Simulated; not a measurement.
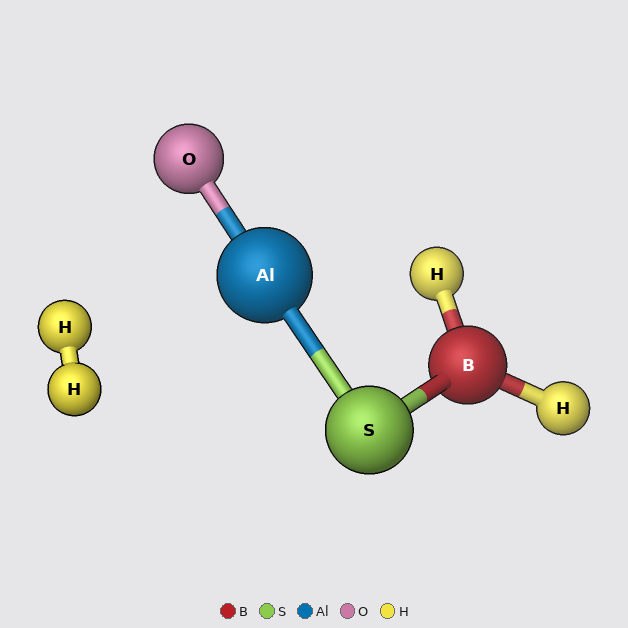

The geometry was computed by an optimisation with PBE0-D4/def2-TZVP. No frequency run is at hand to confirm it as a minimum. Level of theory: RKS PBE0-D4/def2-TZVPP.

Computed properties:

The species is AlBH4OS.
- HOMO energy (Kohn–Sham orbital): −7.28 eV
- LUMO energy (Kohn–Sham orbital): −2.54 eV
- HOMO–LUMO gap: 4.74 eV
- dispersion correction: −14.3 kJ/mol

Timing: the PBE0-D4/def2-TZVPP run behind this (8 atoms in its input) took 7 s on 2 threads of Arm Neoverse V1. The host was shared, so the time is rough. The program was a development build.
